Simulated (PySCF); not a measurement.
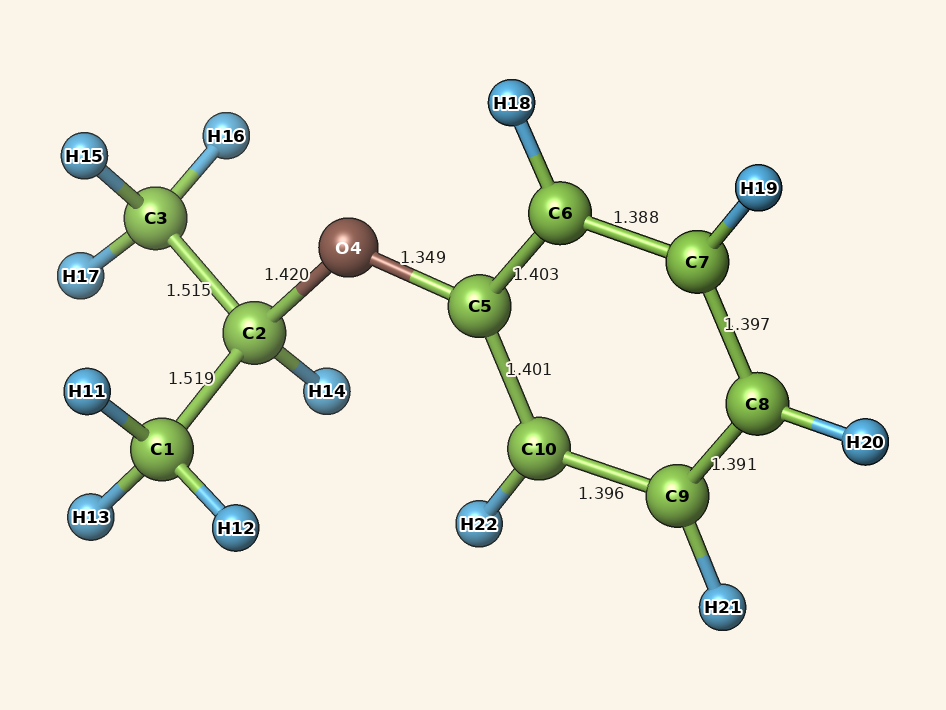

The numbers beside the sticks are distances in Å. Sticks don't show bond order. Computed geometry: PBE0-D3(BJ)/def2-SVP optimisation. No frequency run is at hand to confirm it as a minimum.

### Assign a bond order to each marked bond.

C1–C2 single; C2–C3 single; C2–O4 single; O4–C5 single; C5–C6 aromatic; C5–C10 aromatic; C6–C7 aromatic; C7–C8 aromatic; C8–C9 aromatic; C9–C10 aromatic.

### Give the structure as SMILES.

CC(C)Oc1ccccc1

The PBE0-D3(BJ)/def2-SVP geometry optimisation behind this (22 atoms in its input) took 72 s of wall time on one thread (processor not recorded).
